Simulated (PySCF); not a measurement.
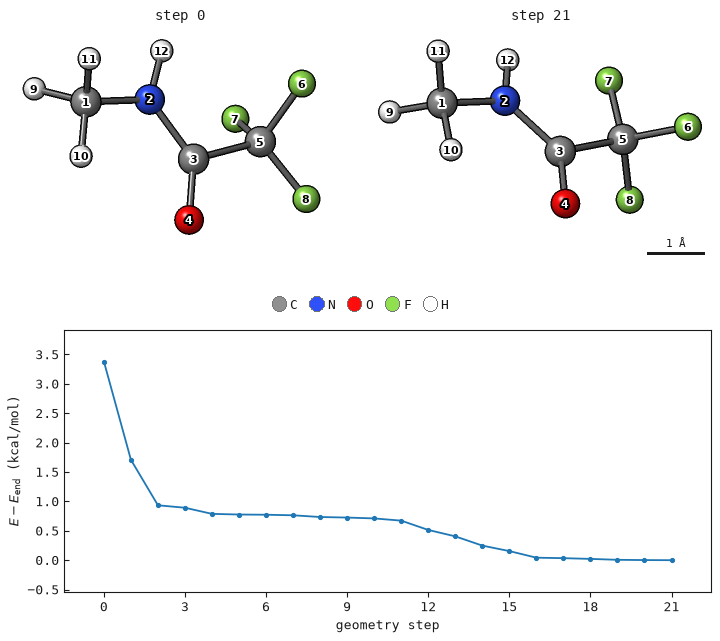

First and last geometry of a relaxation of C₃H₄F₃NO, with the history of the run. Style: ball-and-stick. Shown at a tilt.

The start comes from GFN2-xTB. Its atoms were then displaced at random by about 0.01 Å.

The calculation used PySCF, PBE0-D3(BJ)/def2-TZVP geometry optimisation, gas phase. 

What do the curves and the structures tell?

It converged. The atom that moves furthest after the best rigid fit is F6 (0.91 Å). Largest moves by element: F 0.91 Å, O 0.55 Å, H 0.42 Å, C 0.21 Å, N 0.13 Å. Among the contacts that change: C5–F6 1.355 → 1.328 Å, C1–H9 1.118 → 1.092 Å, C3–C5 1.572 → 1.546 Å, C1–H10 1.069 → 1.088 Å. Bond angles that change, for instance: C3–C5–F8 114.5° → 110.2°, N2–C3–C5 110.8° → 114.4°, N2–C3–O4 130.1° → 126.7°. Among other motions, groups turn about C3–C5 by about 55°. The energy falls by 3.38 kcal/mol in 21 geometry steps. The run took 10 min on 1 thread of Arm Neoverse V2 (shared host).

```
step  E − E(0), kcal/mol
   0                0.00
   1               -1.67
   2               -2.45
   3               -2.49
   4               -2.59
   5               -2.60
   6               -2.61
   7               -2.62
   8               -2.65
   9               -2.65
  10               -2.67
  11               -2.71
  12               -2.87
  13               -2.97
  14               -3.13
  15               -3.22
  16               -3.34
  17               -3.35
  18               -3.36
  19               -3.37
  20               -3.38
  21               -3.38
```
